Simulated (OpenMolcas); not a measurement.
**Excited-state calculation of ScF3 (part 1 of 4)**

System: ScF3, SMILES [F][Sc]([F])[F].
Method: CASSCF/ANO-RCC-VDZ, DKH2 (OpenMolcas 26.06).

The geometry comes from this level: PBE0-D4/def2-TZVP.

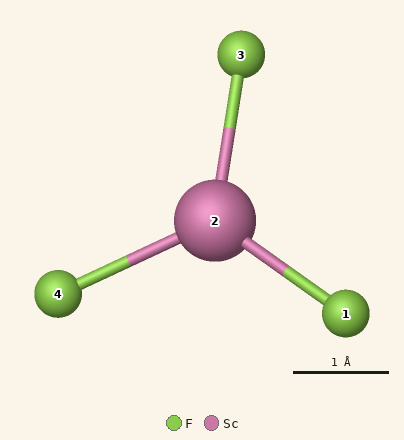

Figure 1. The structure as given in the input (ball-and-stick view, seen at an oblique angle; atoms are numbered from 1 in the order of the input). Sticks mark near contacts.

Summary:

| quantity | value |
| --- | --- |
| outcome | converged |
| total energy | −1062.206531 hartree |
| CASSCF energy | −1062.206531 hartree |
| basis functions | 54 |
| hardware | 1 thread of AMD EPYC (Zen 3), 128 GiB of memory available, shared host |
| wall time | 20 s |
| peak memory | 0.41 GiB |

Input:
```
* F3Sc CASSCF
>>> EXPORT MOLCAS_PRINT=2
&gateway
coord
4
bohr
F      1.63121159     0.61794044     3.00126303
Sc     0.02645617    -0.02815692    -0.00963760
F     -0.31955269    -3.29851695    -1.12457602
F     -1.23304630     2.59459397    -1.90541085
basis=ANO-RCC-MB
group=NoSym
&seward
&rasscf
fileorb=$CurrDir/step1.ScfOrb
alter=2
1 17 24
1 28 33
spin=1
nactel=2 0 0
inactive=23
ras2=9
ciroot=3 3 1
orblisting=Nothing
>>> COPY $Project.RunFile RUNFIL1
>>> COPY $Project.RasOrb INPORB
&gateway
coord
4
bohr
F      1.63121159     0.61794044     3.00126303
Sc     0.02645617    -0.02815692    -0.00963760
F     -0.31955269    -3.29851695    -1.12457602
F     -1.23304630     2.59459397    -1.90541085
basis=ANO-RCC-VDZ
group=NoSym
ricd
&seward
>>> COPY $Project.RunFile RUNFIL2
&expbas
&rasscf
fileorb=$Project.ExpOrb
spin=1
nactel=2 0 0
inactive=23
ras2=9
ciroot=3 3 1
orblisting=Nothing
```

Launched with:
```bash
export MOLCAS_MEM=1860
pymolcas step2.inp > step2.log
```

Output:
```
--- Start Module: gateway ---

                                              &GATEWAY

                       available to each process: 1.9 GB of memory, 1 thread

++    Symmetry information:
      ---------------------

                    Character Table for C1

                             E
                    a        1  x, y, xy, Rz, z, xz, Ry, yz, Rx, I
--

++    Basis set information:
      ----------------------

      Basis set label: F.ANO-RCC...2S1P.

      Electronic valence basis set:
      ------------------
      Associated Effective Charge   9.000000 au
      Associated Actual Charge      9.000000 au
      Nuclear Model: Point charge

      Shell  nPrim  nBasis  Cartesian Spherical Contaminant
         s      14       2        X
         p       9       1        X

      Basis set label: SC.ANO-RCC...4S3P1D.

      Electronic valence basis set:
      ------------------
      Associated Effective Charge  21.000000 au
      Associated Actual Charge     21.000000 au
      Nuclear Model: Point charge

      Shell  nPrim  nBasis  Cartesian Spherical Contaminant
         s      21       4        X
         p      15       3        X
         d      10       1                 X

      Basis set label: F.ANO-RCC...2S1P.

      Electronic valence basis set:
      ------------------
      Associated Effective Charge   9.000000 au
      Associated Actual Charge      9.000000 au
      Nuclear Model: Point charge

      Shell  nPrim  nBasis  Cartesian Spherical Contaminant
         s      14       2        X
         p       9       1        X
--

++    Molecular structure info:
      -------------------------

                    ************************************************
                    **** Cartesian Coordinates / bohr, angstrom ****
                    ************************************************

     Center  Label                x              y              z                     x              y              z
        1      F1               1.631212       0.617940       3.001263              0.863200       0.327000       1.588200
        2      SC2              0.026456      -0.028157      -0.009638              0.014000      -0.014900      -0.005100
        3      F3              -0.319553      -3.298517      -1.124576             -0.169100      -1.745500      -0.595100
        4      F4              -1.233046       2.594594      -1.905411             -0.652500       1.373000      -1.008300

                    ***************************************
                    *    InterNuclear Distances / bohr    *
                    ***************************************

               1 F1            2 SC2           3 F3            4 F4
    1 F1       0.000000
    2 SC2      3.472493        0.000000
    3 F3       6.013873        3.472472        0.000000
    4 F4       6.015528        3.472625        6.014394        0.000000

                    *******************************************
                    *    InterNuclear Distances / angstrom    *
                    *******************************************

               1 F1            2 SC2           3 F3            4 F4
    1 F1       0.000000
    2 SC2      1.837564        0.000000
    3 F3       3.182405        1.837553        0.000000
    4 F4       3.183280        1.837634        3.182680        0.000000
--

            Nuclear Potential Energy            203.68322815 au

--- Stop Module: gateway /rc=_RC_ALL_IS_WELL_ ---

--- Start Module: seward ---

                                              &SEWARD

                       available to each process: 1.9 GB of memory, 1 thread

               SEWARD will generate:
                  Multipole Moment integrals up to order  2
                  Kinetic Energy integrals
                  Nuclear Attraction integrals (point charge)
                  One-Electron Hamiltonian integrals
                  Velocity integrals
                  Relativistic Douglas-Kroll-Hess integrals:
                    - Parametrization         : EXP
                    - DKH order of Hamiltonian: 2
                    - DKH order of Properties : 0
                         - multipole moment operators
                         - electric potential operators
                         - contact operators
                  Orbital angular momentum around (  0.0263  -0.0284  -0.0096 )
                  Velocity quadrupole around (  0.0263  -0.0284  -0.0096 )
                  Atomic mean-field integrals
                  Two-Electron Repulsion integrals

                   Integrals are discarded if absolute value <: 1.00E-14
                   Integral cutoff threshold is set to       <: 1.00E-16

            Nuclear Potential Energy            203.68322815 au

      Basis set specifications :
      Symmetry species         a
      Basis functions           33

--- Stop Module: seward /rc=_RC_ALL_IS_WELL_ ---
--- Module seward spent 2 seconds ---

--- Start Module: rasscf ---

                                              &RASSCF

                       available to each process: 1.9 GB of memory, 1 thread

      Header of the ONEINT file:
      --------------------------

      OrdInt status: non-squared

      Cartesian coordinates in angstrom:
      -----------------------------------------------------
      No.  Label        X            Y            Z
      -----------------------------------------------------
       1   F1         0.86320000   0.32700000   1.58820000
       2   SC2        0.01400000  -0.01490000  -0.00510000
       3   F3        -0.16910000  -1.74550000  -0.59510000
       4   F4        -0.65250000   1.37300000  -1.00830000
      -----------------------------------------------------
      Nuclear repulsion energy =  203.68322815

++    Wave function specifications:
      -----------------------------

      Number of closed shell electrons          46
      Number of electrons in active shells       2
      Max number of holes in RAS1 space          0
      Max nr of electrons in RAS3 space          0
      Number of inactive orbitals               23
      Number of active orbitals                  9
      Number of secondary orbitals               1
      Spin quantum number                      0.0
      State symmetry                             1
--

++    Orbital specifications:
      -----------------------

      Symmetry species                           1
                                                 a
      Frozen orbitals                            0
      Inactive orbitals                         23
      Active orbitals                            9
      RAS1 orbitals                              0
      RAS2 orbitals                              9
      RAS3 orbitals                              0
      Secondary orbitals                         1
      Deleted orbitals                           0
      Number of basis functions                 33
--

++    CI expansion specifications:
      ----------------------------

      Number of CSFs                            45
      Number of spin combinations               45
      Number of determinants                    81
      Number of root(s) required                 3
      Root chosen for geometry opt.              3
      CI roots used                              1     2     3
      weights                                0.333 0.333 0.333
      highest root included in the CI            3
      max. size of the explicit Hamiltonian     45
--

++    Optimization specifications:
      ----------------------------

      RASSCF algorithm: Conventional
      Maximum number of macro iterations       200
      Maximum number of SX iterations          100
      Threshold for RASSCF energy            1.000E-08
      Threshold for max MO rotation          1.000E-01
      Threshold for max BLB element          1.000E-04
      Level shift parameter                  5.000E-01
      Make Quasi-Newton update
--

      The MO-coefficients are taken from the file:
      step1.ScfOrb
      Title: SCF orbitals

      Total molecular charge    0.00

      Molecular orbitals exchanged:
        In symmetry  1 :  17  24
        In symmetry  1 :  28  33

      ************************************************************************************************************************
      *                                            Wave function control section                                             *
      ************************************************************************************************************************

                                         RASSCF iterations: Energy and convergence statistics
                                         ----------------------------------------------------

          iter iter root      energy       change     param      element    value   shift minimum  type update hh:mm:ss
 Nr of preliminary CI iterations:   1
      Total energies have been shifted. Add                -1000.00 au
        1   1   15    0   -61.88866670    0.00E+00   3.68E-02   16  29 1 -8.38E-02*  0.23   0.00    SX    NO    0:00:00
        2   1    9    0   -61.90917559   -2.05E-02* -1.87E-02   20  26 1  1.54E-02*  0.25   0.00    SX    NO    0:00:00
        3   1    9    0   -61.91049316   -1.32E-03* -2.22E-02   23  24 1  7.26E-03*  0.25   0.00    SX    NO    0:00:00
        4   1    9    0   -61.91143924   -9.46E-04* -2.65E-02   23  24 1  8.59E-03*  0.25   0.00    SX    NO    0:00:00
        5   1   10    0   -61.91270538   -1.27E-03* -3.53E-02   23  24 1  1.01E-02*  0.25   2.50    LS   YES    0:00:00
        6   1   10    0   -61.91471743   -2.01E-03* -4.53E-02   23  24 1  1.17E-02*  0.25   2.50    LS   YES    0:00:00
        7   1    9    0   -61.91773589   -3.02E-03* -1.51E-01*  23  24 1  1.32E-02*  0.25   2.50    QN   YES    0:00:00
        8   1    9    0   -61.90991062    7.83E-03* -1.05E-01*  23  24 1  6.44E-03*  0.25  -0.50    LS   YES    0:00:00
        9   1   10    0   -61.91445539   -4.54E-03* -1.03E-01*  23  24 1  1.18E-02*  0.25   2.50    LS   YES    0:00:00
       10   1   11    0   -61.92221252   -7.76E-03*  1.62E-01*  22  24 1  1.42E-02*  0.26   2.50    QN   YES    0:00:00
       11   1    9    0   -61.91105228    1.12E-02*  1.08E-01*  23  24 1  9.63E-03*  0.25  -0.50    LS   YES    0:00:00
       12   1    9    0   -61.91748872   -6.44E-03*  1.04E-01*  23  24 1  1.34E-02*  0.25   2.50    LS   YES    0:00:00
       13   1   11    0   -61.92657529   -9.09E-03* -1.85E-01*  22  24 1  1.62E-02*  0.26   2.50    QN   YES    0:00:00
       14   1   10    0   -61.91241367    1.42E-02* -1.16E-01*  23  24 1  1.35E-02*  0.25  -0.50    LS   YES    0:00:00
       15   1    9    0   -61.91992577   -7.51E-03* -1.07E-01*  23  24 1  1.45E-02*  0.26   2.50    LS   YES    0:00:00
       16   1   11    0   -61.93010499   -1.02E-02* -1.93E-01*  22  24 1  1.78E-02*  0.26   2.50    QN   YES    0:00:00
       17   1   10    0   -61.92174903    8.36E-03* -1.30E-01*  23  24 1  2.15E-02*  0.25   2.50    LS   YES    0:00:00
       18   1   12    0   -61.92343175   -1.68E-03* -1.27E-01*  23  24 1  2.61E-02*  0.26   2.50    LS   YES    0:00:00
       19   1   13    0   -61.92740058   -3.97E-03* -2.27E-01*  23  24 1  2.88E-02*  0.26   2.42    QN   YES    0:00:00
       20   1   10    0   -61.92597996    1.42E-03* -1.42E-01*  23  24 1  2.48E-02*  0.25   2.50    LS   YES    0:00:00
       21   1   10    0   -61.92842811   -2.45E-03* -1.31E-01*  23  24 1  1.64E-02*  0.25   2.50    LS   YES    0:00:00
       22   1    9    0   -61.93365291   -5.22E-03*  1.20E-01*  21  26 1 -1.97E-02*  0.25   2.50    QN   YES    0:00:00
       23   1   10    0   -61.92779634    5.86E-03*  6.21E-02   21  26 1 -4.76E-02*  0.25   0.08    LS   YES    0:00:00
       24   1   10    0   -61.93264611   -4.85E-03*  3.20E-02   21  26 1 -3.25E-02*  0.24   1.76    SX   YES    0:00:00
       25   1   10    0   -61.93930431   -6.66E-03* -6.84E-02   18  24 1  1.53E-02*  0.25   1.69    QN   YES    0:00:00
       26   1   10    0   -61.94489376   -5.59E-03* -2.23E-01*  18  24 1  1.96E-02*  0.27   2.50    QN   YES    0:00:00
       27   1   13    0   -61.95517765   -1.03E-02* -1.30E-02   20  33 1 -5.18E-02*  0.30   0.92    QN   YES    0:00:00
       28   1   13    0   -61.95964515   -4.47E-03*  1.14E-01*  20  33 1 -4.30E-02*  0.30   2.50    QN   YES    0:00:00
       29   1    9    0   -61.96904505   -9.40E-03* -4.53E-02   20  33 1 -1.78E-02*  0.29   1.17    QN   YES    0:00:00
       30   1    9    0   -61.97036951   -1.32E-03* -2.71E-02   13  28 1 -1.14E-02*  0.30   0.68    QN   YES    0:00:00
       31   1    9    0   -61.97103734   -6.68E-04* -3.76E-03   18  30 1 -4.14E-03*  0.30   1.20    QN   YES    0:00:00
       32   1    8    0   -61.97112945   -9.21E-05*  7.26E-03   18  30 1 -1.79E-03*  0.30   1.61    QN   YES    0:00:00
       33   1    8    0   -61.97117420   -4.47E-05*  6.87E-03   17  24 1  1.06E-03*  0.30   1.51    QN   YES    0:00:00
       34   1    8    0   -61.97120190   -2.77E-05*  1.74E-02   17  24 1  1.36E-03*  0.30   2.50    QN   YES    0:00:00
       35   1    8    0   -61.97126587   -6.40E-05*  4.07E-02   18  30 1  2.47E-03*  0.30   2.50    QN   YES    0:00:00
       36   1    9    0   -61.97141376   -1.48E-04*  9.92E-02   18  30 1  4.36E-03*  0.30   2.50    QN   YES    0:00:00
       37   1    9    0   -61.97177788   -3.64E-04*  1.67E-01*  18  30 1  7.46E-03*  0.30   2.30    QN   YES    0:00:00
       38   1   10    0   -61.97233078   -5.53E-04* -1.27E-01*  18  30 1  1.11E-02*  0.30   1.42    QN   YES    0:00:00
       39   1   10    0   -61.97281086   -4.80E-04*  1.19E-01*  18  30 1  1.24E-02*  0.30   1.65    QN   YES    0:00:00
       40   1    9    0   -61.97361806   -8.07E-04*  1.24E-01*  18  30 1  1.14E-02*  0.30   2.31    QN   YES    0:00:00
       41   1    9    0   -61.97493623   -1.32E-03*  8.68E-02   18  29 1 -7.76E-03*  0.29   1.96    LS   YES    0:00:00
       42   1    9    0   -61.97533689   -4.01E-04*  3.75E-02   19  33 1 -5.65E-03*  0.29   1.41    QN   YES    0:00:00
       43   1    9    0   -61.97571521   -3.78E-04* -1.92E-02   21  33 1 -2.42E-03*  0.29   1.39    QN   YES    0:00:00
       44   1    8    0   -61.97578873   -7.35E-05* -1.34E-02   23  31 1  8.85E-04*  0.29   1.40    QN   YES    0:00:00
       45   1    7    0   -61.97581035   -2.16E-05*  1.04E-02   18  30 1 -6.67E-04*  0.29   1.58    QN   YES    0:00:00
       46   1    7    0   -61.97581948   -9.13E-06*  4.41E-03   19  33 1  4.38E-04*  0.29   1.38    QN   YES    0:00:00
       47   1    7    0   -61.97582180   -2.32E-06* -1.27E-03   22  29 1  2.23E-04*  0.29   1.36    QN   YES    0:00:00
       48   1    7    0   -61.97582228   -4.83E-07* -2.15E-04   23  31 1 -1.04E-04*  0.29   1.27    QN   YES    0:00:00
       49   1    6    0   -61.97582236   -7.13E-08* -1.38E-04   23  31 1 -3.65E-05   0.29   1.29    QN   YES    0:00:00
       50   1    5    0   -61.97582237   -1.07E-08* -5.21E-05   15  32 1  1.20E-05   0.29   1.25    QN   YES    0:00:00
       51   1    5    0   -61.97582237   -1.30E-09  -1.64E-05   22  29 1 -4.77E-06   0.29   1.23    QN   YES    0:00:00
      Convergence after 51 iterations
       52   1    5    0   -61.97582237   -1.49E-10  -1.64E-05   22  29 1 -1.71E-06   0.29   1.23    QN   YES    0:00:00

      ************************************************************************************************************************
                                                      Wave function printout:
                       occupation of active orbitals, and spin coupling of open shells (u,d: Spin up or down)
      ************************************************************************************************************************

      Note: transformation to natural orbitals
      has been made, which may change the order of the CSFs.

      printout of CI-coefficients larger than  0.05 for root  1
      energy=   -1062.116083
      conf/sym  111111111     Coeff  Weight
             1  200000000  -0.97911 0.95866
            12  u0000d000   0.19324 0.03734
            33  000002000   0.06176 0.00381

      printout of CI-coefficients larger than  0.05 for root  2
      energy=   -1061.922963
      conf/sym  111111111     Coeff  Weight
             2  ud0000000   0.99179 0.98365
            17  0u000d000   0.12784 0.01634

      printout of CI-coefficients larger than  0.05 for root  3
      energy=   -1061.888422
      conf/sym  111111111     Coeff  Weight
             7  u00d00000   0.99216 0.98439
            27  000u0d000   0.12489 0.01560

      Natural orbitals and occupation numbers for root  1
      sym 1:   1.987022   0.000000   0.000000   0.000003   0.000000   0.012610   0.000002   0.000000   0.000362

      Natural orbitals and occupation numbers for root  2
      sym 1:   0.999953   1.000029   0.000001   0.000000   0.000007   0.000001   0.000000   0.000001   0.000007

      Natural orbitals and occupation numbers for root  3
      sym 1:   0.999965   0.000000   0.000011   1.000012   0.000000   0.000000   0.000000  -0.000000   0.000011

      ************************************************************************************************************************
      *                                                    Final results                                                     *
      ************************************************************************************************************************

++    Final optimization conditions:
      ------------------------------

      Average CI energy                           -1061.97582237
      RASSCF energy for state  3                  -1061.88842191
      Super-CI energy                                -0.00000000
      RASSCF energy change                           -0.00000000
      Max change in MO coefficients              -1.385E-05
      Max non-diagonal density matrix element    -1.637E-05
      Maximum BLB matrix element                 -1.705E-06
      (orbital pair  22,  29 in symmetry   1)
      Norm of electronic gradient            1.330E-01
--

      Final state energy(ies):
      ------------------------
```
